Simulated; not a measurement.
## ZrS2 on MoTe2: bands of a van der Waals stack

On which sheet do the band edges of ZrS2 on MoTe2 lie?

Program: an electronic-structure code. Level of theory: DFT, PBE, plane-wave PAW, default files, scalar-relativistic, in the first sound run; inputs show where later runs differ. Results are calculated unless marked as measured.

### 1. The starting structure

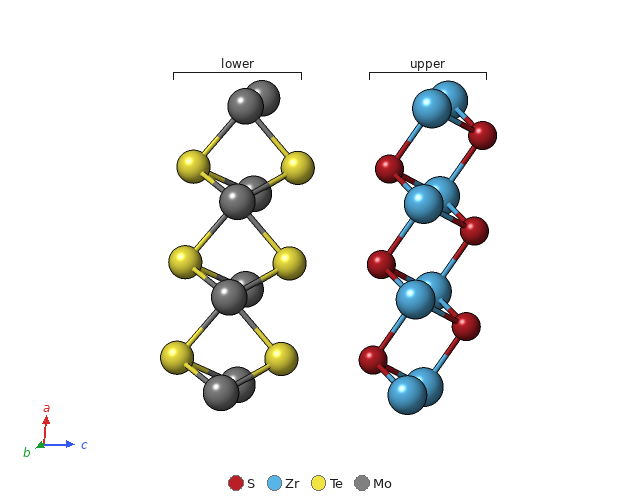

The cell as given, from the side, with the c axis across the page (sulfur red, zirconium blue, tellurium yellow, molybdenum grey). 3×1×1 cells are drawn. Bonds to atoms that aren't drawn are left out. Some periodic images of atoms are drawn too.

The cell holds 6 atoms: 2 S, 1 Zr, 2 Te and 1 Mo. Cell: a = 3.595 Å, b = 3.595 Å, c = 23.646 Å, α = 90.0°, β = 90.0°, γ = 120.0°. It derives from ZrS2 and Te2Mo. How the cell was made: stack; lower: MoTe2; upper: ZrS2; cells lower: 1; cells upper: 1; strain percent: 0.96. Regions: upper, 3 atoms (2 S and 1 Zr); lower, 3 atoms (2 Te and 1 Mo). Vacuum lies along c.

### 2. Relaxation

The cut or typed positions aren't at rest, and spectra shift with geometry, so the relaxation comes first. A dipole correction cancels the field between unlike faces. A dispersion term is on, which sets the spacing of the sheets.

Input file input.yaml:

```yaml
crystal:
  lattice:
    - [3.5951159275, 0.0, 0.0]
    - [-1.7975579638, 3.1134617228, 0.0]
    - [0.0, 0.0, 23.6456139903]
  atoms:
    - { symbol: S, position: [0.666666667, 0.333333334, 0.703962012] }
    - { symbol: Zr, position: [0.0, 0.0, 0.64230914] }
    - { symbol: S, position: [0.333333333, 0.666666666, 0.580656269] }
    - { symbol: Te, position: [0.333333333, 0.666666667, 0.447439175] }
    - { symbol: Mo, position: [0.0, 0.0, 0.371738581] }
    - { symbol: Te, position: [0.333333333, 0.666666667, 0.296037988] }
kpoints:
  mp_grid: { grid: [12, 12, 1] }
scf:
  occupations: { method: fermi_dirac, width: 0.02 }
  n_extra_bands: 8
hamiltonian:
  xc: pbe
  pseudopotentials: { kind: paw }
  dispersion: d3bj
output:
  forces: true
  write_potential: true
  volumetric_format: []
efield:
  axis: 3
  dipole_correction: true
relax:
  f_tol: 0.03
  max_steps: 45
```

On the command line:

```bash
dft run input.yaml --threads 4 --pin off --max-ram 12288MiB --backend cpu --events-out ev --progress --plain --runs-dir out
```

Numbers of over 12 decimals in the logs are rounded to 6 here.

Log:

```text
scf.n_extra_bands = 8 over 35 filled bands (N_el = 70.0): the run solves 43 bands
Engine: dft, aarch64-unknown-linux-gnu
Pseudopotentials: kind: paw
Pseudopotential: S, paw, valence charge 6, recommended cutoff 420 eV (normal), S.paw
Pseudopotential: Zr, paw, valence charge 12, recommended cutoff 420 eV (normal), Zr.paw
Pseudopotential: Te, paw, valence charge 16, recommended cutoff 420 eV (normal), Te.paw
Pseudopotential: Mo, paw, valence charge 14, recommended cutoff 420 eV (normal), Mo.paw
Functional definition: PBE
  parameter kappa = 0.804
  parameter beta = 0.066725
  exchange = pbe_x(kappa = kappa, mu = beta*pi^2/3)
  correlation = pbe_c(beta = beta)
Crystal: 6 atoms, lattice volume = 264.671 Å³
Basis set: ecut = 420 eV, 5095 PW (Γ), exchange–correlation on 50×50×320 points (8 copies of the dense FFT grid, shifted against one another)
Bands: 43, of which v1, the nominal top of the filled ones, is band 35 counted from 1 (34 counted from 0)
Symmetry: 6 space group operations
Space group: P3m1 (ITA 156), of the structure as read, at distance tolerance 6.4e-5 Å
k-points: 19 of 144 (time reversal used)
Non-local potential: S, projectors of the file, l = 0: 2, l = 1: 2, l = 2: 2
Non-local potential: Zr, projectors of the file, l = 0: 3, l = 1: 2, l = 2: 2, l = 3: 2
Non-local potential: Te, projectors of the file, l = 0: 2, l = 1: 2, l = 2: 2, l = 3: 2
Non-local potential: Mo, projectors of the file, l = 0: 3, l = 1: 2, l = 2: 2, l = 3: 1
PAW form: soft (Blöchl's): semilocal exchange-correlation on the pseudo side does not see the compensation charge
PAW one-centre angular grid: S, 110 points (default); XC on 64 Gauss nodes
PAW one-centre angular grid: Zr, 590 points (default); XC on 64 Gauss nodes
PAW one-centre angular grid: Te, 590 points (default); XC on 64 Gauss nodes
PAW one-centre angular grid: Mo, 590 points (default); XC on 64 Gauss nodes
Initial density: superposition of atomic densities (neutral atoms: chi_scale 0, normalization atom), corrected by the library's trained network
Initial wavefunctions: pseudopotential atomic-orbital guess
Functional: x = pbe(κ = 0.804, μ = 0.219515), c = pbe(β = 0.066725)
SCF iter   1: F=—  HF=-24911.410456 eV  |F-HF|=—  |Δ(HF+E_count)|=         —  Δρ=3.01e-3  dr2=2.07e-1  ethr=1.77e-3  p=-0.090 e·Å  D=-6.15e-2 V/Å  ΔV_dip=1.45 eV  dr2_dipole=1.05e-1  V_vac-E_F(+/−)=5.70/4.25 eV  ⟨swp⟩=10.6  Hψ=3845  notcnv=0
efield: sawtooth ramp at fractional position 0.9500 (placed from the atoms, in the widest stretch of the axis that holds none; the zero of the levels goes with the place), width 0.1000; the density the first Hamiltonian is built on has a dipole p = -0.090 e·Å; the dipole correction subtracts the counter field D = -6.15e-2 V/Å, which shifts the + side's vacuum level by +1.45 eV against the − side's; the planar-averaged density in the ramp window peaks in size at 6.6e-5 e/Å³
preconditioner: auto → Resta (q_TF=auto, 2.186 Å⁻¹)  ε∞=4.4  [insulator: Δε(μ)=0.802 eV  Ē_g=7.250 eV  σ=0.020 eV  W_gap=1.00  n_scr=58 (ndim 8)  ℏωp=13.3 eV  f_vac=0.455  D(μ)=0.00/eV (n_scr^D=0)  ε∞_Penn≈4.4  vacuum switching on, ρ_ref=3.8e-3 e/Å³]
SCF iter   2: F=—  HF=-24911.399314 eV  |F-HF|=—  |Δ(HF+E_count)|=   1.11e-2  Δρ=2.80e-3  dr2=1.21e-1  ethr=2.96e-4  p=-0.028 e·Å  D=-1.89e-2 V/Å  ΔV_dip=0.45 eV  dr2_dipole=5.31e-2  V_vac-E_F(+/−)=5.38/4.93 eV  ⟨swp⟩=3.1  Hψ=1331  notcnv=0  defer=30
SCF iter   3: F=—  HF=-24911.387727 eV  |F-HF|=—  |Δ(HF+E_count)|=   1.16e-2  Δρ=1.30e-3  dr2=1.01e-2  ethr=1.73e-4  p=-0.055 e·Å  D=-3.77e-2 V/Å  ΔV_dip=0.89 eV  dr2_dipole=2.14e-3  V_vac-E_F(+/−)=5.57/4.68 eV  ⟨swp⟩=2.7  Hψ=1024  notcnv=0  defer=31
SCF iter   4: F=—  HF=-24911.388197 eV  |F-HF|=—  |Δ(HF+E_count)|=   4.70e-4  Δρ=8.43e-4  dr2=8.15e-3  ethr=1.45e-5  p=-0.048 e·Å  D=-3.30e-2 V/Å  ΔV_dip=0.78 eV  dr2_dipole=1.75e-4  V_vac-E_F(+/−)=5.49/4.71 eV  ⟨swp⟩=2.5  Hψ=1287  notcnv=0  defer=27
SCF iter   5: F=—  HF=-24911.387597 eV  |F-HF|=—  |Δ(HF+E_count)|=   6.00e-4  Δρ=2.31e-4  dr2=3.60e-4  ethr=1.16e-5  p=-0.048 e·Å  D=-3.28e-2 V/Å  ΔV_dip=0.78 eV  dr2_dipole=1.32e-4  V_vac-E_F(+/−)=5.52/4.74 eV  ⟨swp⟩=2.0  Hψ=982  notcnv=0  defer=27
SCF iter   6: F=—  HF=-24911.387658 eV  |F-HF|=—  |Δ(HF+E_count)|=   6.12e-5  Δρ=2.29e-4  dr2=6.24e-4  ethr=5.15e-7  p=-0.052 e·Å  D=-3.52e-2 V/Å  ΔV_dip=0.83 eV  dr2_dipole=1.57e-4  V_vac-E_F(+/−)=5.55/4.72 eV  ⟨swp⟩=2.7  Hψ=1351  notcnv=0  defer=27
SCF iter   7: F=—  HF=-24911.387591 eV  |F-HF|=—  |Δ(HF+E_count)|=   6.78e-5  Δρ=4.24e-5  dr2=5.55e-5  ethr=5.15e-7  p=-0.051 e·Å  D=-3.46e-2 V/Å  ΔV_dip=0.82 eV  dr2_dipole=2.34e-5  V_vac-E_F(+/−)=5.55/4.73 eV  ⟨swp⟩=2.0  Hψ=960  notcnv=0  defer=27
SCF iter   8: F=-24911.387586 eV  HF=-24911.387585 eV  |F-HF|=6.86e-7  |Δ(HF+E_count)|=   5.16e-6  Δρ=2.01e-5  dr2=1.40e-6  ethr=3.21e-8  p=-0.050 e·Å  D=-3.43e-2 V/Å  ΔV_dip=0.81 eV  dr2_dipole=1.47e-8  V_vac-E_F(+/−)=5.54/4.73 eV  ⟨swp⟩=12.3  Hψ=7044  notcnv=0
SCF 1 converged in 8 iterations: F = -24911.387586 eV  dr2 = 1.40e-6
  Residual-converged pass: ⟨swp⟩=1.1  Hψ=894  notcnv=0  max |occ|·‖R‖ = 7.0e-9 eV (tolerance 1.0e-8 eV)  dr2=1.40e-6  dr2_onsite=2.28e-8  max |Δocc| = 1.9e-14
  greatest PAW one-centre occupation: 0.998 electrons in one spin orbital (limit 2), on the Mo atom at site 4 (counted from 0), in its partial waves of l = 0
relax step   1: F+E_penalty+E_count = -24911.38758605 eV  Δ(F+E_penalty+E_count) = +0.000e0 eV  max|allowed force component| = 4.926e-1 eV/Å  Δτ_max = 0.0000 Å  (8 SCF iters, dr2 threshold 2.25e-5 eV, accepted)
Initial density: handed on by an earlier stage of this run
Initial wavefunctions: those handed on with the density
iter 1 solved again at ethr=2.67e-4 eV; its pass at ethr=3.10e-3 eV (dr2=1.87e-1 eV) is discarded
SCF iter   1: F=—  HF=-24911.457822 eV  |F-HF|=—  |Δ(HF+E_count)|=         —  Δρ=8.46e-3  dr2=1.91e-1  ethr=2.67e-4  p=-0.050 e·Å  D=-3.43e-2 V/Å  ΔV_dip=0.81 eV  dr2_dipole=6.36e-5  V_vac-E_F(+/−)=5.62/4.80 eV  ⟨swp⟩=1.9  Hψ=3323  notcnv=0  defer=30
efield: sawtooth ramp at fractional position 0.9500 (handed on by an earlier solve), width 0.1000; the density the first Hamiltonian is built on has a dipole p = -0.050 e·Å; the dipole correction subtracts the counter field D = -3.43e-2 V/Å, which shifts the + side's vacuum level by +0.81 eV against the − side's; the planar-averaged density in the ramp window peaks in size at 6.3e-6 e/Å³
[...]
SCF iter   4: F=—  HF=-24911.464341 eV  |F-HF|=—  |Δ(HF+E_count)|=   2.90e-3  Δρ=1.41e-3  dr2=2.22e-2  ethr=1.01e-4  p=-0.041 e·Å  D=-2.83e-2 V/Å  ΔV_dip=0.67 eV  dr2_dipole=5.84e-3  V_vac-E_F(+/−)=5.54/4.87 eV  ⟨swp⟩=2.9  Hψ=1177  notcnv=0  defer=33
SCF iter   5: F=—  HF=-24911.462320 eV  |F-HF|=—  |Δ(HF+E_count)|=   2.02e-3  Δρ=4.91e-4  dr2=1.15e-3  ethr=3.18e-5  p=-0.033 e·Å  D=-2.29e-2 V/Å  ΔV_dip=0.54 eV  dr2_dipole=7.64e-5  V_vac-E_F(+/−)=5.48/4.94 eV  ⟨swp⟩=2.5  Hψ=1097  notcnv=0  defer=33
SCF iter   6: F=—  HF=-24911.462306 eV  |F-HF|=—  |Δ(HF+E_count)|=   1.49e-5  Δρ=1.94e-4  dr2=1.65e-4  ethr=1.64e-6  p=-0.032 e·Å  D=-2.18e-2 V/Å  ΔV_dip=0.52 eV  dr2_dipole=2.42e-5  V_vac-E_F(+/−)=5.45/4.93 eV  ⟨swp⟩=2.0  Hψ=1102  notcnv=0  defer=33
SCF iter   7: F=—  HF=-24911.462340 eV  |F-HF|=—  |Δ(HF+E_count)|=   3.41e-5  Δρ=1.13e-4  dr2=1.12e-4  ethr=2.35e-7  p=-0.033 e·Å  D=-2.24e-2 V/Å  ΔV_dip=0.53 eV  dr2_dipole=8.32e-6  V_vac-E_F(+/−)=5.44/4.91 eV  ⟨swp⟩=2.0  Hψ=1045  notcnv=0  defer=33
SCF iter   8: F=-24911.462317 eV  HF=-24911.462337 eV  |F-HF|=2.07e-5  |Δ(HF+E_count)|=   2.10e-6  Δρ=4.51e-5  dr2=2.04e-5  ethr=5.25e-8  p=-0.032 e·Å  D=-2.20e-2 V/Å  ΔV_dip=0.52 eV  dr2_dipole=1.21e-5  V_vac-E_F(+/−)=5.44/4.92 eV  ⟨swp⟩=10.9  Hψ=6818  notcnv=0
SCF 3 converged in 8 iterations: F = -24911.462317 eV  dr2 = 2.04e-5
relax step   3: F+E_penalty+E_count = -24911.46231676 eV  Δ(F+E_penalty+E_count) = -3.525e-2 eV  max|allowed force component| = 9.483e-2 eV/Å  Δτ_max = 0.1981 Å  (8 SCF iters, dr2 threshold 3.68e-5 eV, accepted)
[...]
relax step   4: F+E_penalty+E_count = -24911.46617822 eV  Δ(F+E_penalty+E_count) = -3.861e-3 eV  max|allowed force component| = 4.779e-2 eV/Å  Δτ_max = 0.0746 Å  (10 SCF iters, accepted)
SCF iter   1: F=—  HF=-24911.466275 eV  |F-HF|=—  |Δ(HF+E_count)|=         —  Δρ=1.30e-4  dr2=1.32e-4  ethr=6.57e-7  p=-0.035 e·Å  D=-2.42e-2 V/Å  ΔV_dip=0.57 eV  dr2_dipole=3.26e-9  V_vac-E_F(+/−)=5.46/4.89 eV  ⟨swp⟩=2.1  Hψ=1554  notcnv=0  defer=33
efield: sawtooth ramp at fractional position 0.9500 (handed on by an earlier solve), width 0.1000; the density the first Hamiltonian is built on has a dipole p = -0.035 e·Å; the dipole correction subtracts the counter field D = -2.42e-2 V/Å, which shifts the + side's vacuum level by +0.57 eV against the − side's; the planar-averaged density in the ramp window peaks in size at 8.5e-6 e/Å³
preconditioner: auto → LDOS  [insulator: Δε(μ)=0.130 eV  Ē_g=7.205 eV  σ=0.020 eV  W_gap=0.92  n_scr=58 (ndim 8)  ℏωp=13.3 eV  f_vac=0.445  D(μ)=0.13/eV (n_scr^D=2)  ε∞_Penn≈4.4  β→1.0]
SCF iter   2: F=—  HF=-24911.466337 eV  |F-HF|=—  |Δ(HF+E_count)|=   6.23e-5  Δρ=2.29e-4  dr2=6.01e-4  ethr=1.88e-7  p=-0.035 e·Å  D=-2.37e-2 V/Å  ΔV_dip=0.56 eV  dr2_dipole=2.67e-8  V_vac-E_F(+/−)=5.44/4.88 eV  ⟨swp⟩=2.1  Hψ=1334  notcnv=0  defer=33  recentre
SCF iter   3: F=—  HF=-24911.466249 eV  |F-HF|=—  |Δ(HF+E_count)|=   8.88e-5  Δρ=2.86e-5  dr2=8.73e-6  ethr=1.88e-7  p=-0.035 e·Å  D=-2.40e-2 V/Å  ΔV_dip=0.57 eV  dr2_dipole=4.64e-9  V_vac-E_F(+/−)=5.46/4.89 eV  ⟨swp⟩=2.0  Hψ=1058  notcnv=0  defer=33
SCF iter   4: F=—  HF=-24911.466309 eV  |F-HF|=—  |Δ(HF+E_count)|=   6.03e-5  Δρ=1.27e-5  dr2=1.80e-6  ethr=1.25e-8  p=-0.035 e·Å  D=-2.41e-2 V/Å  ΔV_dip=0.57 eV  dr2_dipole=3.89e-7  V_vac-E_F(+/−)=5.46/4.89 eV  ⟨swp⟩=2.0  Hψ=1090  notcnv=0  defer=33
SCF iter   5: F=—  HF=-24911.466309 eV  |F-HF|=—  |Δ(HF+E_count)|=   1.70e-7  Δρ=4.02e-6  dr2=1.20e-7  ethr=2.57e-9  p=-0.035 e·Å  D=-2.40e-2 V/Å  ΔV_dip=0.57 eV  dr2_dipole=7.87e-10  V_vac-E_F(+/−)=5.46/4.89 eV  ⟨swp⟩=2.0  Hψ=1034  notcnv=0  defer=33
SCF iter   6: F=-24911.466309 eV  HF=-24911.466309 eV  |F-HF|=6.03e-8  |Δ(HF+E_count)|=   7.59e-9  Δρ=1.38e-6  dr2=4.24e-8  ethr=1.43e-10  p=-0.035 e·Å  D=-2.40e-2 V/Å  ΔV_dip=0.57 eV  dr2_dipole=2.80e-8  V_vac-E_F(+/−)=5.46/4.89 eV  ⟨swp⟩=10.2  Hψ=5320  notcnv=0
SCF 5 converged in 6 iterations: F = -24911.466309 eV  dr2 = 4.24e-8
relax step   5: F+E_penalty+E_count = -24911.46630859 eV  Δ(F+E_penalty+E_count) = -1.304e-4 eV  max|allowed force component| = 1.199e-2 eV/Å  Δτ_max = 0.0030 Å  (6 SCF iters, accepted)
NSCF: frozen V_eff on 19 k-points
the band table was solved once a step of the walk had ended and its energy, with any forces and stress, was formed, with the checks that follow a solve (4447 applications of the Hamiltonian). They found nothing against the state; the energy, forces and stress were not computed again (output.eigenvalues in the input reference)
WARN: The output density's exchange-correlation potential varies sharply where the density is thin. Do not read a vacuum level from v_tot or v_xc, or from such a field of the output density. On a cell that repeats whose density bears no net charge and no dipole along the vacuum's axis use v_es (v_loc + v_h of the components); under efield.dipole_correction with no amplitude use v_es + v_field, which holds any externa [...]
SCF converged after 6 iterations
Free energy (F): -24911.466309 eV
Harris-Foulkes:  -24911.466309 eV  (|F-HF|=6.03e-8)
Internal energy: -24911.466061 eV  (E = F + TS)
E sigma→0 (E₀):  -24911.466185 eV
Entropy (-TS):   -0.000248 eV (-0.041 meV/atom)
Fermi energy:    3.154062 eV
Dipole field:    D = -0.023832 V/Å  (p = -0.034858 e·Å, saw-weighted, corrected)
Work function:   Φ+ = 5.4537 eV   Φ− = 4.8902 eV
Levels:          The Fermi level and band energies are counted from a zero that moves with the ramp; work functions are not
--- Per-component energies (eV) ---
  E_band       = -1271.058758
  E_kinetic    = 1350.704215
  E_local      = -43064.926362  (includes V_loc(G=0)·N_el)
  E_nonlocal   = -341.665970
  E_hartree    = 21292.714607
  E_xc         = -789.227968
  E_vxc        = -804.649027  (∫ρ·V_xc dr)
  E_paw        = -16680.794361  (= ΣΔE_a)
  E_vpaw       = -994.402939  (= ΣTr[D̂ρ^β])
  E_aug_tail   = -0.000339  (compensation charges beyond the density's cutoff)
  E_efield     = 0.000415  (sawtooth field / dipole correction)
  E_vefield    = -1.513757  (∫n·V_field dr)
  E_ewald      = 13323.907306
  E_disp       = -2.177605  (pairwise vdW)
  E_smearing   = -0.000248  (= −TS)
  E_closure    = -0.000000  (closes the sum)
  Σ components = -24911.466309   (vs F -24911.466309, Δ=0.00e0)
--- Forces (eV/Å), atoms counted from 1 ---
  atom   1  S      0.00000000     0.00000000     0.01198262
  atom   2  Zr     0.00000000    -0.00000000    -0.00143691
  atom   3  S      0.00000000    -0.00000000    -0.00940150
  atom   4  Te    -0.00000000    -0.00000000    -0.00022832
  atom   5  Mo     0.00000000     0.00000000     0.00110467
  atom   6  Te    -0.00000000    -0.00000000    -0.00204767
  max |Σ_I F_I| component: 2.71e-5 eV/Å
--- Band table (eV; the first three rows and the last of 19) ---
  k-point 0: bands = [... 31 lower, 2.1603, 2.2527, 2.2527, 2.8853, 3.9427, 3.9427, 4.7627, 6.0530, ... 4 higher]
  k-point 1: bands = [... 31 lower, 2.0241, 2.0534, 2.3915, 2.8666, 4.0019, 4.2013, 4.8691, 5.6954, ... 4 higher]
  k-point 2: bands = [... 31 lower, 1.6728, 1.7430, 2.4575, 2.7472, 3.8969, 4.6998, 5.0021, 5.1727, ... 4 higher]
  k-point 18: bands = [... 31 lower, 0.4530, 0.5543, 1.5824, 3.0950, 4.0744, 4.8093, 5.0632, 5.3157, ... 4 higher]
--- Relaxed structure (5 steps of the walk, 5 accepted, 0 SCFs on fresh bases) ---
  F+E_penalty+E_count = -24911.46630859 eV   max|allowed force component| = 1.199e-2 eV/Å
  atoms:
    - { symbol: S, position: [0.666667, 0.333333, 0.714214] }
    - { symbol: Zr, position: [8.749603221193355e-18, -1.0016978342095408e-17, 0.651495] }
    - { symbol: S, position: [0.333333, 0.666667, 0.588879] }
    - { symbol: Te, position: [0.333333, 0.666667, 0.437891] }
    - { symbol: Mo, position: [3.5824681148391745e-18, -1.2600545895236582e-17, 0.362540] }
    - { symbol: Te, position: [0.333333, 0.666667, 0.287125] }
```

The job ended after 26 s (4 threads of Arm Neoverse V1, shared host; peak memory 0.7 GiB).

Relaxation path:

| step | energy less that of the first step (eV) | largest force component (eV/Å) |
| --- | --- | --- |
| 1 | 0.0000 | 0.4926 |
| 2 | -0.0395 | 0.7671 |
| 3 | -0.0747 | 0.0948 |
| 4 | -0.0786 | 0.0478 |
| 5 | -0.0787 | 0.0120 |

Forces are held to the 6 operations that the run works with; a distortion that breaks them can't arise in this run.

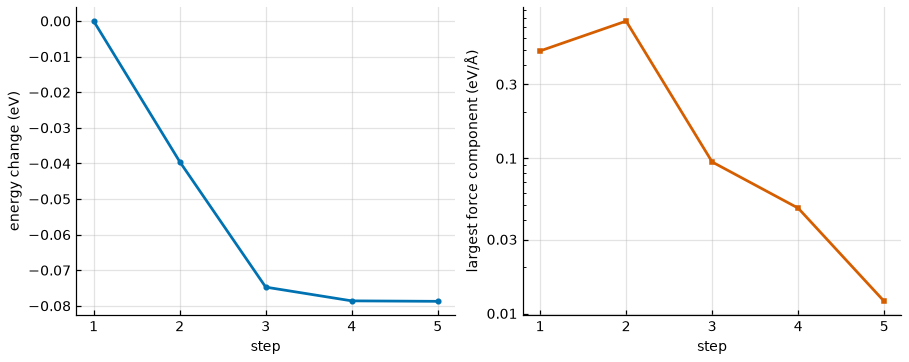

Energy and largest force along the relaxation.

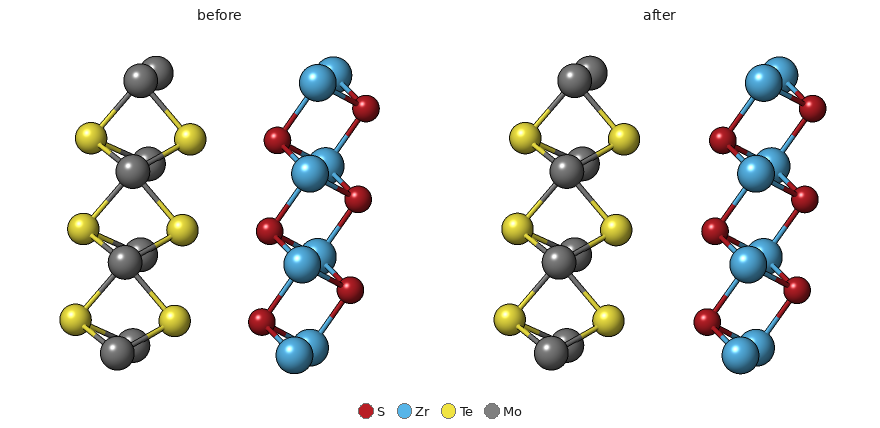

The structure before and after the relaxation, drawn at the same scale. Bonds to atoms that aren't drawn are left out.

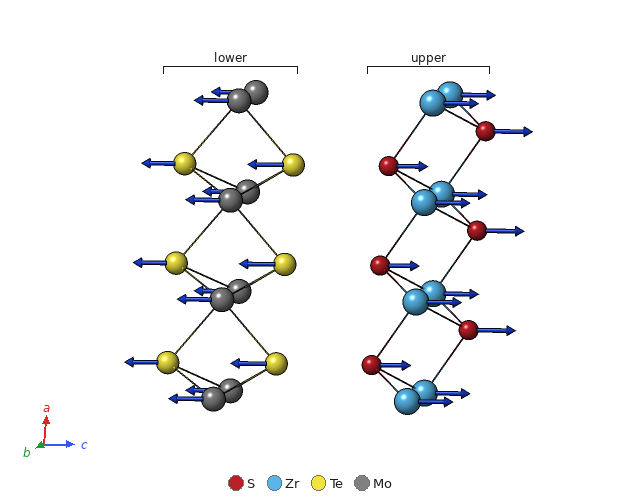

Displacements in the relaxation, exaggerated; the longest in the cell stands for 0.24 Å. Bonds to atoms that aren't drawn are left out. 3×1×1 cells are drawn. Some periodic images of atoms are drawn too.

The atoms that moved most (Å):

```csv
atom,dx,dy,dz,length
S1,0.000,0.000,0.242,0.242
Te4,0.000,0.000,-0.226,0.226
Mo5,0.000,0.000,-0.218,0.218
Zr2,0.000,0.000,0.217,0.217
Te6,0.000,0.000,-0.211,0.211
S3,0.000,0.000,0.194,0.194
```

Final coordinates:

```cif
data_structure
_symmetry_space_group_name_H-M 'P 1'
_symmetry_Int_Tables_number 1
_cell_length_a 3.5951
_cell_length_b 3.5951
_cell_length_c 23.6456
_cell_angle_alpha 90.000
_cell_angle_beta 90.000
_cell_angle_gamma 120.000
_cell_volume 264.67
loop_
_atom_site_label
_atom_site_type_symbol
_atom_site_fract_x
_atom_site_fract_y
_atom_site_fract_z
_atom_site_occupancy
S1 S 0.66667 0.33333 0.71421 1
Zr2 Zr 0.00000 0.00000 0.65149 1
S3 S 0.33333 0.66667 0.58888 1
Te4 Te 0.33333 0.66667 0.43789 1
Mo5 Mo 0.00000 0.00000 0.36254 1
Te6 Te 0.33333 0.66667 0.28712 1
```

This step gave:

```
free energy                                                         : -24911.4663 eV
energy at zero smearing                                             : -24911.4662 eV
Fermi energy                                                        : 3.154 eV
symmetry operations                                                 : 6
gap on the k-mesh                                                   : 0.1295 eV
ionisation potential, upper face                                    : 5.515 eV
upper vacuum level less the lowest empty level (Kohn–Sham affinity) : 5.386 eV
ionisation potential, lower face                                    : 4.947 eV
```

The relaxation ends 13 meV an atom lower, with a largest force component of 0.012 eV/Å.

(Part 1 of 4 ends here.)

[Logs are printed without paths, hosts, clocks, repeated set-up lines and the standing remarks that a program may print on its own settings, such as how far it seeks lower states.]

[Hosts, paths, dates, database ids (printed as entryN), source tags and the programs' standing remarks are cut or masked in the printed files.]

[Maps of the electrostatic potential energy from the program leave out the sawtooth potential of an applied field or a dipole correction, so their vacuum need not be flat; work functions include it.]
